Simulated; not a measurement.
**What a change does: single-point calculation on C$_{5}$H$_{11}$F$_{3}$Si**

System: C$_{5}$H$_{11}$F$_{3}$Si.
Method of run A: RKS B2PLYP (frozen core)/def2-TZVPP.

The geometry comes from this level: PBE0-D4/def2-TZVP. Text and figures count atoms from 1; the logs count them from 0 in places.

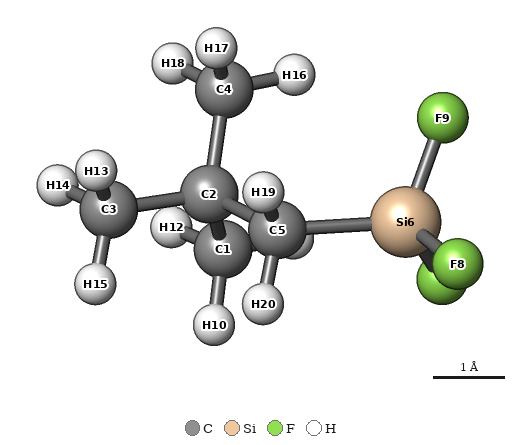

The structure (ball-and-stick view, seen at a tilt; atoms are numbered from 1 in the order of the input).

## Input, run A
```yaml
crystal:
  periodic: [false, false, false]
  atoms:
    - {symbol: C, position_ang: [0.149412, -1.054258, -1.230500]}
    - {symbol: C, position_ang: [0.392852, -0.358360, 0.106058]}
    - {symbol: C, position_ang: [1.868471, -0.495432, 0.476607]}
    - {symbol: C, position_ang: [-0.455326, -1.017374, 1.190578]}
    - {symbol: C, position_ang: [0.068290, 1.144021, 0.001846]}
    - {symbol: Si, position_ang: [-1.631463, 1.701351, -0.421630]}
    - {symbol: F, position_ang: [-2.133944, 1.195894, -1.832876]}
    - {symbol: F, position_ang: [-1.668485, 3.281278, -0.468777]}
    - {symbol: F, position_ang: [-2.725787, 1.255652, 0.628783]}
    - {symbol: H, position_ang: [0.731726, -0.588536, -2.030355]}
    - {symbol: H, position_ang: [-0.902719, -1.022773, -1.522495]}
    - {symbol: H, position_ang: [0.445892, -2.104483, -1.169518]}
    - {symbol: H, position_ang: [2.080687, -0.012206, 1.434290]}
    - {symbol: H, position_ang: [2.149225, -1.548544, 0.562009]}
    - {symbol: H, position_ang: [2.509191, -0.037159, -0.281782]}
    - {symbol: H, position_ang: [-1.520914, -0.986600, 0.951841]}
    - {symbol: H, position_ang: [-0.315611, -0.523803, 2.156282]}
    - {symbol: H, position_ang: [-0.171652, -2.066414, 1.307327]}
    - {symbol: H, position_ang: [0.311919, 1.637486, 0.951838]}
    - {symbol: H, position_ang: [0.726634, 1.609659, -0.743125]}
basis:
  gaussian: {orbitals: def2-TZVPP}
hamiltonian: {xc: {name: B2PLYP}}
```

Launched with:
```bash
dft run in.yaml --threads 4 --pin off --events-out ev --progress --plain --max-ram 41984MiB --backend cuda --devices 0, --max-vram 37GiB
```

Hardware: 4 CPU threads, shared host.

## Output (run A)
```
Functional definition: B2PLYP
  parameter a = 0.53
  parameter c = 0.27
  exchange = (1 - a)*b88_x + a*exact_x
  correlation = (1 - c)*lyp_c + c*(mp2_os + mp2_ss)
2648 factors; integrals over basis functions are off by at most 1.0e-3 eV
mean field evaluation 1: about -21366.0669 eV, gradient 7.6e1 eV
mean field evaluation 2: about -21366.2520 eV, gradient 7.6e1 eV
mean field evaluation 4: about -21377.4808 eV, gradient 6.4e0 eV
mean field evaluation 8: about -21377.5747 eV, gradient 4.0e-1 eV
mean field evaluation 16: about -21377.5749 eV, gradient 1.6e-4 eV
mean field -21377.57494459 eV, -785.6113889729 hartree, gradient 3.7e-6 eV, S^2 0.000000; 0 other end points of the search recorded, 0 dependent functions left out
13 core orbitals not correlated: weight in the atoms' cores, before any rotation towards them, 1.000 or more for the frozen orbitals, at most 0.000 for the correlated occupied ones
reference -21377.57514988 eV, -785.6113965174 hartree; 28, 28 occupied and 403, 403 virtual orbitals, 2648 factors
second order -56.60996650 eV of doubles, -0.00000000 eV of singles
Total energy: -21392.85984084 eV, -786.1730985496 hartree
```

The input of run B differs as follows (lines with − go, lines with + come):
```diff
-hamiltonian: {xc: {name: B2PLYP}}
+hamiltonian: {xc: {name: PBE-QIDH}}
```

Predict how the results change.

The total energies belong to different methods, so their difference says nothing on which is more stable or more accurate. The functional changes from B2PLYP to PBE-QIDH.

## Output (run B)
```
Functional definition: PBE-QIDH
  parameter a = 3^(-1/3)
  parameter c = 1/3
  exchange = (1 - a)*pbe_x + a*exact_x
  correlation = (1 - c)*pbe_c + c*(mp2_os + mp2_ss)
2648 factors; integrals over basis functions are off by at most 1.0e-3 eV
mean field evaluation 1: about -21357.7846 eV, gradient 6.5e1 eV
mean field evaluation 2: about -21358.0362 eV, gradient 6.5e1 eV
mean field evaluation 4: about -21366.3699 eV, gradient 5.0e0 eV
mean field evaluation 8: about -21366.4417 eV, gradient 2.0e-1 eV
mean field evaluation 16: about -21366.4419 eV, gradient 4.8e-5 eV
mean field -21366.44191284 eV, -785.2022576023 hartree, gradient 1.9e-6 eV, S^2 0.000000; 0 other end points of the search recorded, 0 dependent functions left out
13 core orbitals not correlated: weight in the atoms' cores, before any rotation towards them, 1.000 or more for the frozen orbitals, at most 0.000 for the correlated occupied ones
reference -21366.44192712 eV, -785.2022581273 hartree; 28, 28 occupied and 403, 403 virtual orbitals, 2648 factors
second order -52.88199366 eV of doubles, -0.00000000 eV of singles
Total energy: -21384.06925834 eV, -785.8500506014 hartree
```

## The two runs side by side

```csv
quantity,run A,run B
outcome,converged,converged
total energy (hartree),−786.173099,−785.850051
basis functions,444,444
wall time (shared host),3.6 s,3.5 s
```

Hardware used for the timed runs behind this: one NVIDIA H100 GPU, with 4 threads of AMD EPYC 7R13. The machines and some GPUs were shared, and the program was a development build.
